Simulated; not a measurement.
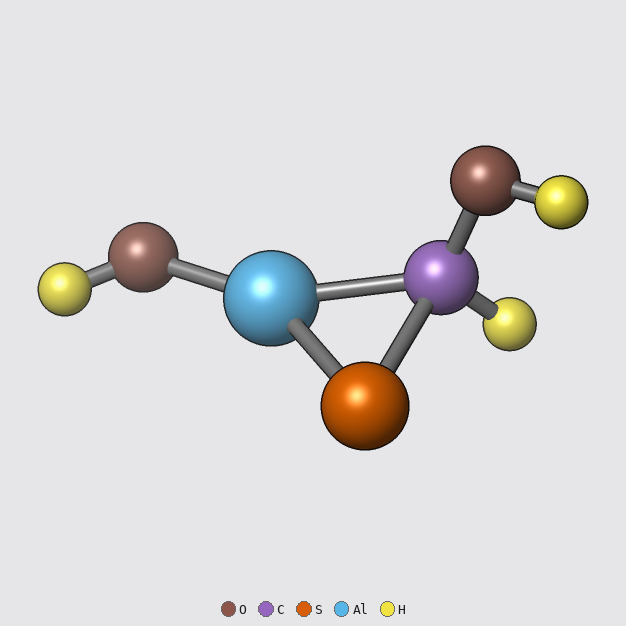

Starting geometry of the run.

Input:

```yaml
crystal:
  periodic: [false, false, false]
  atoms:
    - {symbol: O, position_ang: [-0.016827, 1.792758, 0.704491]}
    - {symbol: C, position_ang: [0.488332, 0.808581, -0.113868]}
    - {symbol: S, position_ang: [1.433831, -0.664581, 0.845017]}
    - {symbol: Al, position_ang: [-0.354904, -0.904049, -0.241376]}
    - {symbol: O, position_ang: [-1.617030, -1.859180, -0.797909]}
    - {symbol: H, position_ang: [0.695360, 2.375341, 0.990645]}
    - {symbol: H, position_ang: [1.208898, 1.178858, -0.843421]}
    - {symbol: H, position_ang: [-1.745460, -2.784828, -0.599379]}
basis:
  gaussian: {orbitals: "6-31G*"}
hamiltonian: {xc: {name: r2SCAN}, dispersion: d3bjatm}
md: {timestep: 0.5 fs, n_steps: 50, ensemble: nvt_nose_hoover, temperature: 500, initial_velocities: maxwell_boltzmann, seed: 17}
```

It was started with:

```sh
dft run in.yaml --threads 2 --pin off --events-out ev --progress --plain --max-ram 4352MiB
```

What the program printed (its end):

```
mean field -22607.75768014 eV, -830.8197706565 hartree, gradient 2.1e-5 eV, S^2 0.000000; 1 other end points of the search recorded, 0 dependent functions left out
the calculation of the forces begins
reference -22607.75769245 eV, -830.8197711090 hartree; 27, 27 occupied and 62, 62 virtual orbitals, 983 factors
md step    50: t =    25.00 fs  T =   252.5 K  F+E_penalty+E_count = -22607.80308635 eV  E_kin = 0.195867 eV  conserved = -22607.61187156 eV  (30 SCF iters)
Total energy: -22607.80309866 eV, -830.8214397565 hartree
Atom 0 at    -0.102070     1.697836     0.691738 Å, force    -0.852042     0.436191    -0.252964 eV/Å
Atom 1 at     0.443677     0.844386    -0.227651 Å, force     0.434483     0.727302     1.235900 eV/Å
Atom 2 at     1.491129    -0.693674     0.890594 Å, force    -0.157344    -0.412286    -0.233797 eV/Å
Atom 3 at    -0.284737    -0.888311    -0.243859 Å, force    -1.386366    -1.665562    -0.420831 eV/Å
Atom 4 at    -1.714117    -1.778727    -0.788036 Å, force     1.487264     2.152353     0.089414 eV/Å
Atom 5 at     0.410413     2.508621     0.848491 Å, force     0.361924    -0.238604    -0.130387 eV/Å
Atom 6 at     1.299861     1.249184    -0.736289 Å, force     0.238854     0.315588    -0.679875 eV/Å
Atom 7 at    -1.825997    -2.681383    -0.545960 Å, force    -0.126773    -1.314984     0.392540 eV/Å
Dipole moment:    -0.110299     0.175421    -0.248774 e Å
```

Self-consistency was reached.

The run behind this (8 atoms in its input) took 2.7 min on 2 threads of Arm Neoverse V2. The host was shared, and the program was a development build.
